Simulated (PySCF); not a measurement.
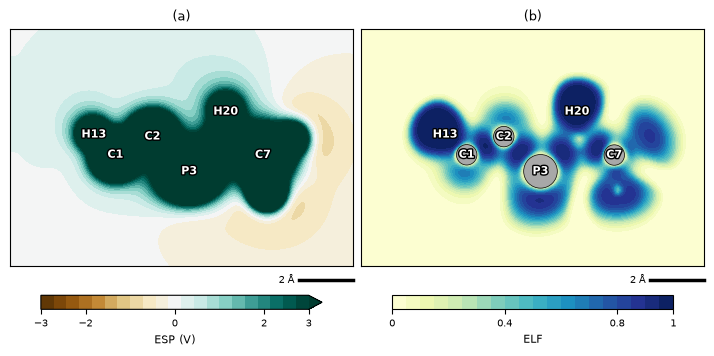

Figure 1: C₆H₁₀F₃P. (a) electrostatic potential; (b) electron localisation function on the plane of atoms C2, C1 and H13. Grey discs cover the atomic cores in the ELF map.

Geometry: GFN2-xTB.

Method: PBE0/pcSseg-1, SCF density, gas phase, non-relativistic (PySCF).

```xyz
20

C     2.9594    0.1414    0.0460
C     1.6181   -0.2779    0.6342
P     0.2888    0.9392    0.1576
C    -0.2422    0.1744   -1.4767
C    -1.2271   -0.7912   -0.7995
C    -1.1897   -0.1651    0.6051
C    -2.3901    0.6932    0.8887
F    -3.5379   -0.0100    0.9491
F    -2.5788    1.6350   -0.0493
F    -2.2849    1.3402    2.0606
H     2.9134    0.1658   -1.0410
H     3.2350    1.1343    0.3944
H     3.7416   -0.5553    0.3403
H     1.3487   -1.2834    0.3032
H     1.6759   -0.2776    1.7262
H     0.5553   -0.2955   -2.0495
H    -0.7411    0.9106   -2.1057
H    -0.8615   -1.8166   -0.7838
H    -2.2230   -0.7951   -1.2444
H    -1.0649   -0.8557    1.4414
```

Q: Interpret the plot.

A:
- The section cuts through C, P and H sites.
- C–C (1.52 Å): the ELF peaks at about 0.95 between the atoms, as expected for a shared electron pair.
- C–P (1.86 Å): the ELF peaks at about 0.95 between the atoms; a covalent bond.
- C–H (1.09 Å): the ELF climbs to about 1 towards the hydrogen, as it does in any bond to H; a covalent bond by its length.
- The ELF also peaks beside P3, F9 and F8, away from the bonds: lone-pair regions.
- Outside the dense part of the molecule the potential is most negative (−0.8 V) near F8, which lies off the plane.

The PBE0/pcSseg-1 NMR shielding run behind this (20 atoms in its input) took 2.7 min of wall time on one thread (processor not recorded).
